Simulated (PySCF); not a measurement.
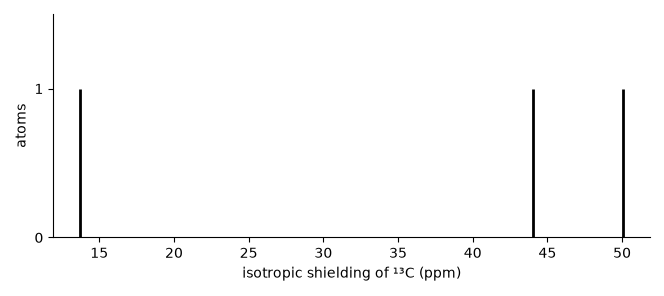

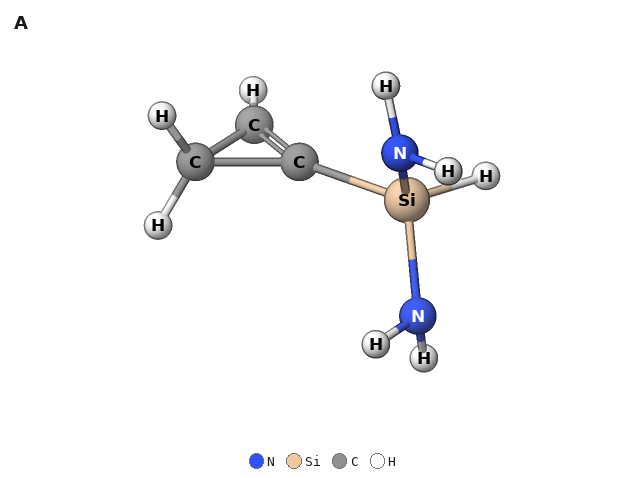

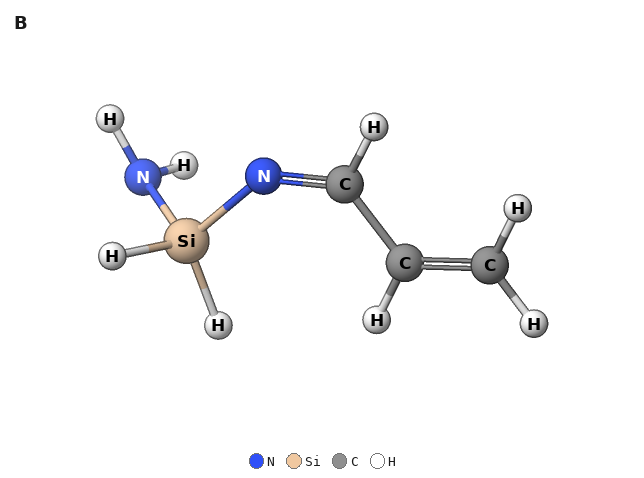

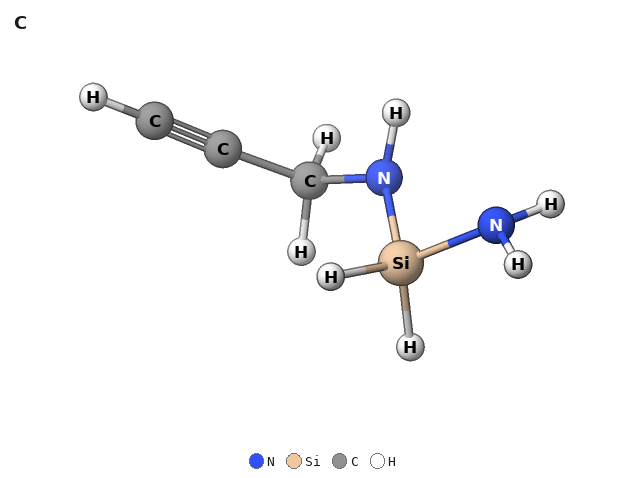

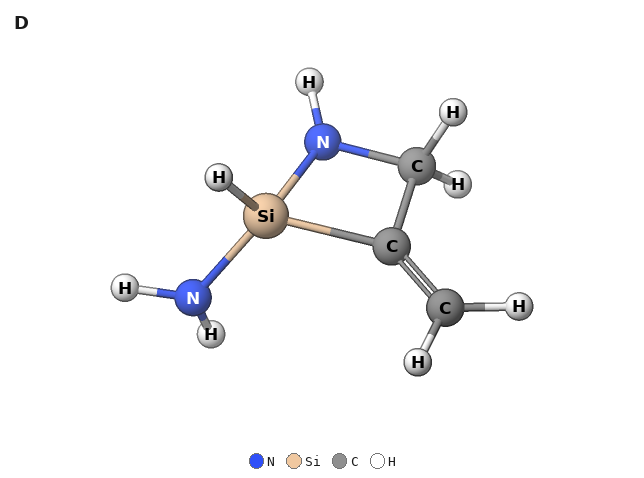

The sticks are computed shieldings of one of the molecules, for one fixed geometry (GFN2-xTB) with near-equal lines merged to their mean. Low shielding means a high chemical shift. Method: GIAO PBE0/pcSseg-1 NMR shielding, non-relativistic, gas phase (PySCF 2.14.0).

Match the spectrum to a structure.

B, `C=C/C=N\[SiH2]N`. Its 3 C atoms give lines at 13.7, 44.0, 50.1 ppm.

The geometry is semi-empirical. Around Si such bond lengths and angles can be off by a tenth of an ångström or more and by several degrees, and values that hang on the shape move with them.

Run times: 4 timed runs behind this (PBE0/pcSseg-1 NMR shielding; inputs of 14 atoms) took 29 to 38 s of wall time each, on one thread of Arm Neoverse N1. The hosts were shared, so the times are rough.
